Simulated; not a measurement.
Single-point calculation of CH3AlFN

CH3AlFN, SMILES N=[CH][AlH][F], set up with UKS B3LYP-D3/ANO-RCC-VTZP.

The geometry comes from this level: PBE0-D4/def2-TZVP.

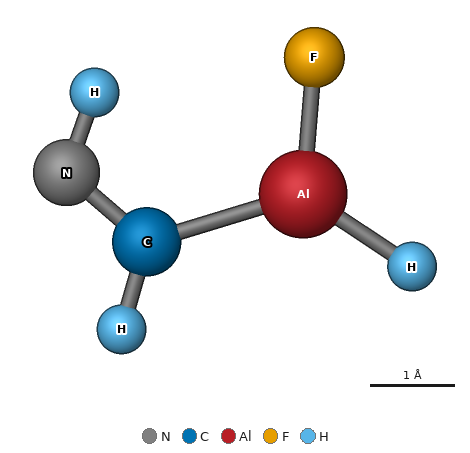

Fig. 1: The input geometry (ball-and-stick view, seen on its broad side). Sticks mark near contacts. Bond lengths as drawn: Al–C 1.97 Å, Al–F 1.65 Å, Al–H 1.58 Å, C–H 1.10 Å, C–N 1.28 Å and H–N 1.02 Å.

Outcome

| quantity | value |
| --- | --- |
| outcome | refused by the program |
| hardware | 2 threads of Intel Xeon @ 2.50GHz, 180 GiB of memory available, shared host |

Diagnosis

The input was spoiled on purpose: method. The program refused the input: “YAML parse error: error: line 14 column 19: hamiltonian.xc: no functional is named "B3LYP-D3" …”

Input
```yaml
crystal:
  periodic: [false, false, false]
  atoms:
    - {symbol: N, position_ang: [-0.892136, 1.435077, 0.289552]}
    - {symbol: C, position_ang: [0.100964, 0.701805, 0.608795]}
    - {symbol: Al, position_ang: [0.497753, -0.993348, -0.317112]}
    - {symbol: F, position_ang: [-0.597531, -1.308503, -1.512750]}
    - {symbol: H, position_ang: [-1.424687, 1.027203, -0.483470]}
    - {symbol: H, position_ang: [0.711118, 1.090558, 1.435428]}
    - {symbol: H, position_ang: [1.665718, -2.020891, -0.066244]}
basis:
  gaussian: {orbitals: ANO-RCC-VTZP, fitting: {mean_field: def2-universal-jkfit}, nuclear_model: gaussian}
magnetization: {spin_polarized: true, initial_magnetization: 0}
hamiltonian: {xc: {name: B3LYP-D3}}
scf: {lower_state_search: off}
```

Launched with:
```bash
dft run in.yaml --threads 2 --pin off --events-out ev --progress --plain --max-ram 4352MiB
```

Log
```
Error: YAML parse error: error: line 14 column 19: hamiltonian.xc: no functional is named "B3LYP-D3"; the names, which are not case-sensitive, are SVWN5, SPW92, PBE, PBE0, PBEsol, revPBE, revPBE0, RPBE, rPW86-PBE, HSE06, wPBEh, LC-wPBE, HISS, HF, BLYP, B3LYP, B3LYP5, BHLYP, CAM-B3LYP, r2SCAN, r2SCANh, r2SCAN0, r2SCAN50, B97, wB97, wB97X, wB97X-V, B97M-V, wB97M-V, B2PLYP, B2GP-PLYP, PBE0-DH, PBE-QIDH
  --> <input>:14:19
   |
12 |   gaussian: {orbitals: ANO-RCC-VTZP, fitting: {mean_field: def2-universal-jkfit}, n…
13 | magnetization: {spin_polarized: true, initial_magnetization: 0}
14 | hamiltonian: {xc: {name: B3LYP-D3}}
   |                   ^ hamiltonian.xc: no functional is named "B3LYP-D3"; the names, which are not case-sensitive, are SVWN5, SPW92, PBE, PBE0, PBEsol, revPBE, revPBE0, RPBE, rPW86-PBE, HSE06, wPBEh, LC-wPBE, HISS, HF, BLYP, B3LYP, B3LYP5, BHLYP, CAM-B3LYP, r2SCAN, r2SCANh, r2SCAN0, r2SCAN50, B97, wB97, wB97X, wB97X-V, B97M-V, wB97M-V, B2PLYP, B2GP-PLYP, PBE0-DH, PBE-QIDH
15 | scf: {lower_state_search: off}
   |
```

Cost: the run behind this (7 atoms in its input) lasted 0.05 s of wall time on 2 threads of Intel Xeon at 2.5 GHz. The machine was shared with other jobs. The program was a development build.
